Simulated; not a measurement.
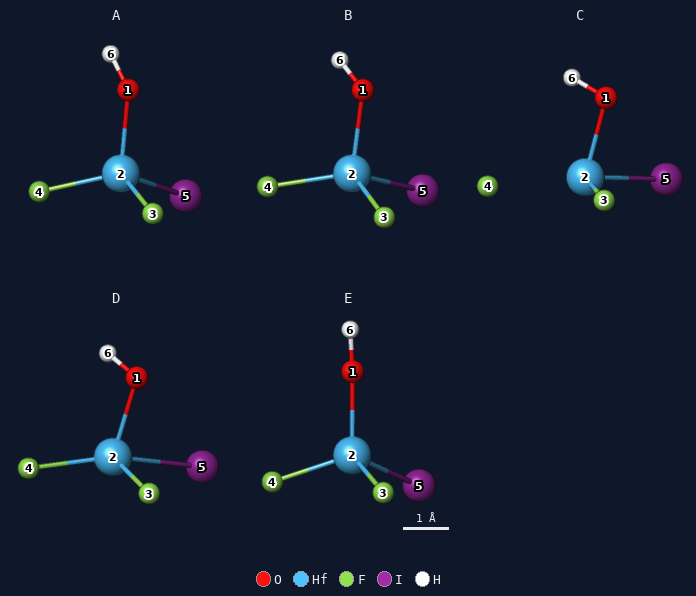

5 geometries from one relaxation of HfHOIF₂ (coarse preliminary run), in shuffled order. A ball-and-stick model, seen at a tilt.

The start comes from a force field.

These are results of RKS PBE-D4/def2-SVP, not measurements. (force threshold 0.03 eV/Å; at most 200 steps)

Q: Order the frames from highest to lowest energy.

A: C, D, B, A, E. They are steps 0, 2, 4, 5, 10, at +307.3 kcal/mol, +22.0 kcal/mol, +3.84 kcal/mol, +1.71 kcal/mol relative to the last. The energy falls by 307.3 kcal/mol in 9 accepted moves (10 points after the start). Largest force component: 53 eV/Å at the start, 0.02 eV/Å at the end. The line search rejected the trial step at point 7 of the run, counted from 0. The largest move after the best rigid fit is that of H6, 0.89 Å. By element the largest moves are H 0.89 Å, F 0.79 Å, I 0.69 Å, O 0.55 Å, Hf 0.15 Å. Among the contacts that change: Hf2–F3 1.350 → 1.915 Å, Hf2–F4 2.265 → 1.915 Å, Hf2–I5 2.570 → 2.737 Å, O1–H6 1.014 → 0.966 Å. Bond angles that change, for instance: Hf2–O1–H6 96.4° → 175.2°, O1–Hf2–I5 91.2° → 110.0°, O1–Hf2–F3 93.7° → 109.5°. The run took 7 s on 4 threads of AMD EPYC 9R45 96-Core, with other jobs on the host.
